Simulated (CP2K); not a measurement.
# C4H7FO (SMILES C/C=C(\F)OC): RM1

Aim: the vertical singlet–triplet gap of C4H7FO at RM1, from 2 runs. 

The calculation is run with CP2K 2026.2.

3 further runs of the same task are left out: 3 set aside as unsound or not needed.

### 1 The structure to begin with

C4H7FO has 13 atoms, charge 0, and is taken as a singlet. SMILES: `C/C=C(\F)OC`. The shape comes from a force field and isn't a relaxed structure. This is one conformer, not always the lowest.

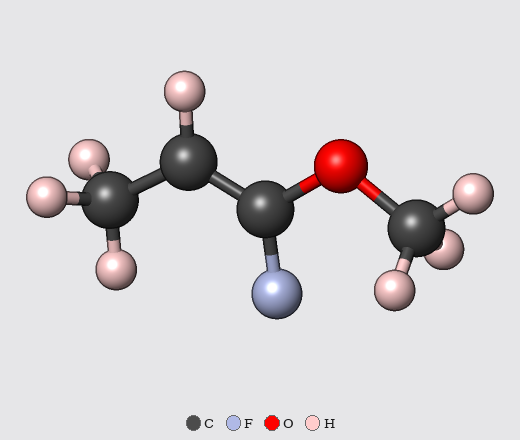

The structure, seen from a chosen angle (carbon dark grey, fluorine light blue, oxygen red, hydrogen pink).

### 2 Energy and gradient at RM1

job.inp reads:

```
&FORCE_EVAL
   METHOD QS
   &DFT
      CHARGE 0
      MULTIPLICITY 1
      &QS
         METHOD RM1
         EPS_DEFAULT 1.0E-10
         &SE
            &COULOMB
               CUTOFF [angstrom] 50
               RC_RANGE [angstrom] 0
            &END COULOMB
            &EXCHANGE
               CUTOFF [angstrom] 50
               RC_RANGE [angstrom] 0
            &END EXCHANGE
         &END SE
      &END QS
      &POISSON
         PERIODIC NONE
         POISSON_SOLVER ANALYTIC
      &END POISSON
      &SCF
         SCF_GUESS ATOMIC
         EPS_SCF 1.0E-06
         MAX_SCF 40
         &OT ON
            MINIMIZER DIIS
            PRECONDITIONER FULL_SINGLE_INVERSE
         &END OT
         &OUTER_SCF
            EPS_SCF 1.0E-06
            MAX_SCF 5
         &END OUTER_SCF
      &END SCF
      &PRINT
         &MOMENTS
            PERIODIC F
            REFERENCE COM
            MAX_MOMENT 1
         &END MOMENTS
         &MO_CUBES
            NLUMO 1
            NHOMO -1
            WRITE_CUBE F
         &END MO_CUBES
         &HIRSHFELD OFF
         &END HIRSHFELD
      &END PRINT
   &END DFT
   &SUBSYS
      &CELL
         ABC [angstrom] 13.2 12.1 12.4
         PERIODIC NONE
      &END CELL
      &COORD
         SCALED T
         C    0.34974621   0.58204132   0.40723387
         C    0.45465530   0.57624793   0.43703226
         C    0.48960227   0.50105785   0.50395968
         F    0.43395076   0.42761157   0.54994355
         O    0.59432955   0.49854545   0.52708065
         C    0.61748106   0.41396694   0.60205645
         H    0.31911742   0.66752066   0.42891935
         H    0.30175379   0.52475207   0.44510484
         H    0.33823864   0.57737190   0.32237903
         H    0.50692803   0.63585124   0.40312903
         H    0.69824621   0.41489256   0.61968548
         H    0.60045076   0.33247934   0.56897581
         H    0.57412500   0.42676860   0.67762097
      &END COORD
   &END SUBSYS
   &PRINT
      &FORCES ON
      &END FORCES
   &END PRINT
&END FORCE_EVAL
&GLOBAL
   PROJECT_NAME job
   RUN_TYPE ENERGY_FORCE
   PRINT_LEVEL MEDIUM
&END GLOBAL
```

Started as:

```bash
OMP_NUM_THREADS=1 cp2k.psmp -i job.inp > job.out 2>&1
```

What it wrote:

```text
CP2K| version string:                                       CP2K version 2026.2
[...]
 GLOBAL| Method name                                                        CP2K
[...]
 GLOBAL| Run type                                                   ENERGY_FORCE
[...]
                             - Atoms:                                         13
[...]
                             - Spherical basis functions:                     31
[...]
 Number of electrons:                                                         36
[...]
     1 OT DIIS     0.80E-01    0.0     0.28901640       -43.4230463885 -4.34E+01
[...]
    16 OT DIIS     0.80E-01    0.0     0.00000083       -51.5902995800 -1.82E-10
  *** SCF run converged in    16 steps ***
  Core-core repulsion energy [eV]:                           3309.81113405605402
  Core Hamiltonian energy [eV]:                             -2275.18916880472625
  Two-electron integral energy [eV]:                        -4876.93082079486067
  Electronic energy [eV]:                                   -4713.65457920215613
  Total energy [eV]:                                        -1403.84344514610257
  Atomic reference energy [eV]:                              1400.68950256480662
  Heat of formation [kcal/mol]:                               -72.73164951755015
[...]
 SE_DIPOLE| Moment [Debye]         -0.05645392       0.38736119      -0.41729622
 SE_DIPOLE| Derivative [a.u.]       0.00000000       0.00000000       0.00000000
 *** WARNING in qs_scf_post_se.F:140 :: Printing of MO cube files not ***
 *** implemented for Semi-Empirical method.                           ***
 ENERGY| Total FORCE_EVAL ( QS ) energy [hartree]            -51.590299580047443
 FORCES| Atomic forces [hartree/bohr]
 FORCES|   Atom     x               y               z               |f|
 FORCES|      1 -2.26206124E-02  5.30167385E-02  1.66989133E-03   5.76650258E-02
 FORCES|      2  2.39021918E-02  2.03410459E-02 -1.37714099E-02   3.42742564E-02
 FORCES|      3  7.58655328E-02  2.24256954E-02 -4.66607350E-03   7.92481112E-02
 FORCES|      4 -2.57022461E-02 -4.51553729E-02  3.02897157E-02   6.01421652E-02
 FORCES|      5 -4.20906414E-02 -1.56172036E-02  5.21693734E-03   4.51966324E-02
 FORCES|      6 -6.55897382E-03  7.96706790E-03  1.30842958E-03   1.04022256E-02
 FORCES|      7  4.30353079E-03 -1.67219237E-02 -2.72900311E-03   1.74811489E-02
 FORCES|      8 -2.25661426E-02 -2.26853351E-02  1.36550865E-02   3.47896049E-02
 FORCES|      9 -2.59166499E-03 -4.60398303E-03 -2.57604974E-02   2.62967035E-02
 FORCES|     10  4.31615641E-03  6.64736685E-03 -5.04224973E-03   9.39366673E-03
 FORCES|     11  6.78728220E-03  6.87729121E-03 -1.36188356E-03   9.75802546E-03
 FORCES|     12 -8.07057372E-05 -9.08274293E-03 -8.45117078E-04   9.12233278E-03
 FORCES|     13  7.03629315E-03 -3.40864455E-03  2.03617385E-03   8.07925014E-03
[...]
```

It took 1.1 s on 1 thread of Arm Neoverse N1, shared host; peak memory 0.14 GiB.

### 3 The triplet at the same level

qs.inp reads:

```
&GLOBAL
 PROJECT_NAME qs
 RUN_TYPE ENERGY_FORCE
 PRINT_LEVEL MEDIUM
&END
&FORCE_EVAL
 METHOD QUICKSTEP
 &DFT
  MULTIPLICITY 3
  UNRESTRICTED_KOHN_SHAM T
  &QS
   METHOD RM1
   EPS_DEFAULT 1.0E-10
   &SE
    &COULOMB
     CUTOFF [angstrom] 50
     RC_RANGE [angstrom] 0
    &END
    &EXCHANGE
     CUTOFF [angstrom] 50
     RC_RANGE [angstrom] 0
    &END
   &END
  &END
  &POISSON
   PERIODIC NONE
   POISSON_SOLVER ANALYTIC
  &END
  &SCF
   SCF_GUESS ATOMIC
   EPS_SCF 1.0E-06
   MAX_SCF 30
   &OT
    MINIMIZER DIIS
    PRECONDITIONER FULL_SINGLE_INVERSE
   &END
   &OUTER_SCF
    EPS_SCF 1.0E-06
    MAX_SCF 10
   &END
  &END
  &PRINT
   &MOMENTS
    PERIODIC F
    REFERENCE COM
    MAX_MOMENT 1
   &END
   &MO_CUBES
    NLUMO 5
    NHOMO -1
    WRITE_CUBE F
   &END
   &HIRSHFELD OFF
   &END
  &END
 &END
 &SUBSYS
  &CELL
   ABC 13.2 12.1 12.4
   PERIODIC NONE
  &END
  &COORD
   SCALED T
   C    0.34974621   0.58204132   0.40723387
   C    0.45465530   0.57624793   0.43703226
   C    0.48960227   0.50105785   0.50395968
   F    0.43395076   0.42761157   0.54994355
   O    0.59432955   0.49854545   0.52708065
   C    0.61748106   0.41396694   0.60205645
   H    0.31911742   0.66752066   0.42891935
   H    0.30175379   0.52475207   0.44510484
   H    0.33823864   0.57737190   0.32237903
   H    0.50692803   0.63585124   0.40312903
   H    0.69824621   0.41489256   0.61968548
   H    0.60045076   0.33247934   0.56897581
   H    0.57412500   0.42676860   0.67762097
  &END
 &END
 &PRINT
  &FORCES ON
  &END
 &END
&END
```

Started as:

```bash
OMP_NUM_THREADS=1 cp2k.psmp qs.inp > qs.out
```

What it wrote:

```text
CP2K| version string:                                       CP2K version 2026.2
[...]
 GLOBAL| Method name                                                        CP2K
[...]
 GLOBAL| Run type                                                   ENERGY_FORCE
[...]
                             - Atoms:                                         13
[...]
                             - Spherical basis functions:                     31
[...]
 Number of electrons:                                                         19
[...]
     1 OT DIIS     0.80E-01    0.0     0.14346625       -43.5157104483 -4.35E+01
[...]
    14 OT DIIS     0.80E-01    0.0     0.00000091       -51.5157038980 -1.69E-09
  *** SCF run converged in    14 steps ***
  Core-core repulsion energy [eV]:                           3309.81113405605402
  Core Hamiltonian energy [eV]:                             -2270.15752721651597
  Two-electron integral energy [eV]:                        -4882.93440049862602
  Electronic energy [eV]:                                   -4711.62472746582898
  Total energy [eV]:                                        -1401.81359340977497
  Atomic reference energy [eV]:                              1400.68950256480662
  Heat of formation [kcal/mol]:                               -25.92215275159997
[...]
 SE_DIPOLE| Moment [Debye]          0.19936112       0.05985081      -0.07736587
 SE_DIPOLE| Derivative [a.u.]       0.00000000       0.00000000       0.00000000
 *** WARNING in qs_scf_post_se.F:140 :: Printing of MO cube files not ***
 *** implemented for Semi-Empirical method.                           ***
 ENERGY| Total FORCE_EVAL ( QS ) energy [hartree]            -51.515703898487445
 FORCES| Atomic forces [hartree/bohr]
 FORCES|   Atom     x               y               z               |f|
 FORCES|      1 -1.12303535E-02  4.72889459E-02  5.86522059E-03   4.89567774E-02
 FORCES|      2 -3.84352298E-02  1.25138495E-01 -1.10891043E-01   1.71562622E-01
 FORCES|      3  1.35667626E-01 -9.03420910E-02  1.01089881E-01   1.91798233E-01
 FORCES|      4 -2.01329222E-02 -3.58629550E-02  2.40764364E-02   4.76566982E-02
 FORCES|      5 -5.77394470E-02 -1.35976571E-02 -7.82408558E-04   5.93241282E-02
 FORCES|      6 -6.54413229E-03  7.88241758E-03  9.97535330E-04   1.02933596E-02
 FORCES|      7  5.14975710E-03 -1.53290559E-02 -2.63181881E-03   1.63837243E-02
 FORCES|      8 -2.27087879E-02 -2.28034025E-02  1.36839678E-02   3.49704902E-02
 FORCES|      9 -2.36778623E-03 -3.68150485E-03 -2.65899768E-02   2.69478525E-02
 FORCES|     10  4.97710603E-03  6.81019006E-03 -4.47446147E-03   9.54835476E-03
 FORCES|     11  6.84115013E-03  6.82203377E-03 -1.30440716E-03   9.74899779E-03
 FORCES|     12 -2.84377872E-04 -8.99025555E-03 -8.83303707E-04   9.03801920E-03
 FORCES|     13  6.80739741E-03 -3.33516092E-03  1.84437792E-03   7.80164648E-03
[...]
```

It took 2.1 s on 1 thread of Arm Neoverse N1, shared host; peak memory 0.14 GiB.

### 4 What came out

At RM1:

```
                                          quantity           value
                             singlet: total energy    -51.59030 Eh
                            singlet: dipole moment          0.57 D
singlet: heat of formation at this unrelaxed shape  -72.7 kcal/mol
                 singlet: largest force on an atom      4.075 eV/Å
                             triplet: total energy    -51.51570 Eh
                            triplet: dipole moment          0.22 D
triplet: heat of formation at this unrelaxed shape  -25.9 kcal/mol
                 triplet: largest force on an atom      9.863 eV/Å
  vertical energy of the triplet above the singlet        2.030 eV
```

In words: At this shape the triplet lies 2.03 eV (196 kJ/mol) above the singlet. The largest force (singlet) is 4.08 eV/Å: the shape isn't a stationary point for this species at this level.
